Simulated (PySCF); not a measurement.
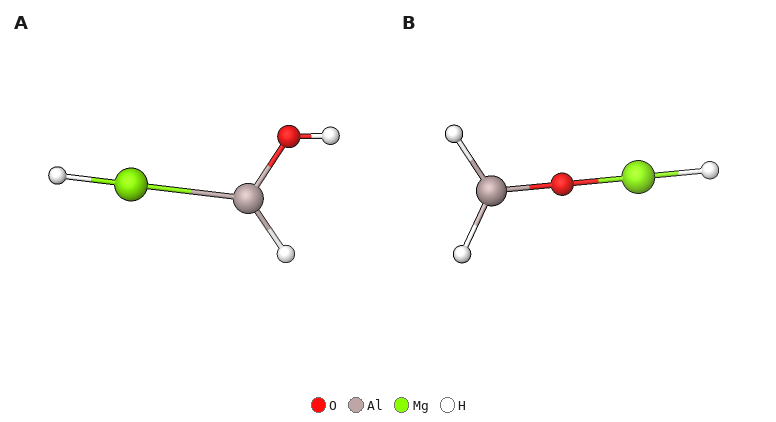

2 stationary structures of one formula. Geometries: PBE0-D4/def2-TZVP. Electronic energies: PBE0-D4/def2-TZVP (PySCF 2.14.0), without zero-point energy. No frequency run is at hand to confirm each as a minimum.

Question: Which structure is the most stable?

Answer: B is lowest; A lies 24.9 kcal/mol above it (Cs).

Time and hardware: two timed runs behind this (PBE0-D4/def2-TZVP; inputs of 6 atoms) needed 46 s of wall time each, on 2 threads of virtual AMD Turin. The hosts were shared, so the times are rough.
